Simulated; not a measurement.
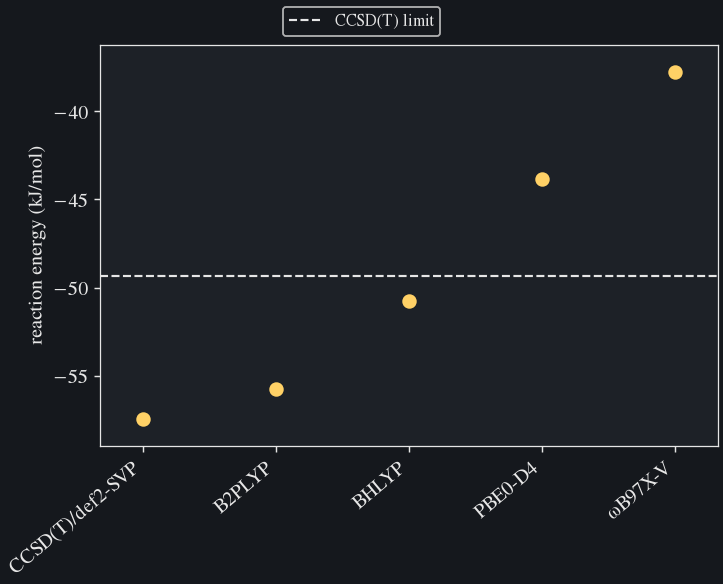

Electronic reaction energy of CH₅NOSi (C1N[SiH2]O1) → CH₅NOSi (CO[Si]N) [singlet] (SMILES in brackets) at several levels (functionals in def2-TZVPP unless a basis is named), isolated molecules at PBE0-D4 triple-zeta geometries, minima by their frequencies, no zero-point or thermal terms. The line is frozen-core CCSD(T) at the basis limit (MP2 extrapolated from triple and quadruple zeta, plus CCSD(T) less MP2 in a smaller set). B2PLYP holds a correlation term that converges slowly with the basis, so part of the distance to the limit is basis error. No dispersion term is added to B2PLYP and BHLYP. The distance of CCSD(T)/def2-SVP to the limit includes basis error.

Which level comes closest to the line (CCSD(T) limit), and which misses most?

Answer. Closest BHLYP (−50.8 kJ/mol), against −49.3 kJ/mol; farthest ωB97X-V (−37.8 kJ/mol).

Give the values.

Answer.
| level | kJ/mol | less CCSD(T) limit |
| --- | --- | --- |
| CCSD(T)/def2-SVP | −57.4 | −8.1 |
| B2PLYP | −55.7 | −6.4 |
| BHLYP | −50.8 | −1.5 |
| PBE0-D4 | −43.8 | 5.5 |
| ωB97X-V | −37.8 | 11.5 |
| CCSD(T) limit | −49.3 | 0.0 |

Known limits of this run: one conformer of each flexible molecule.
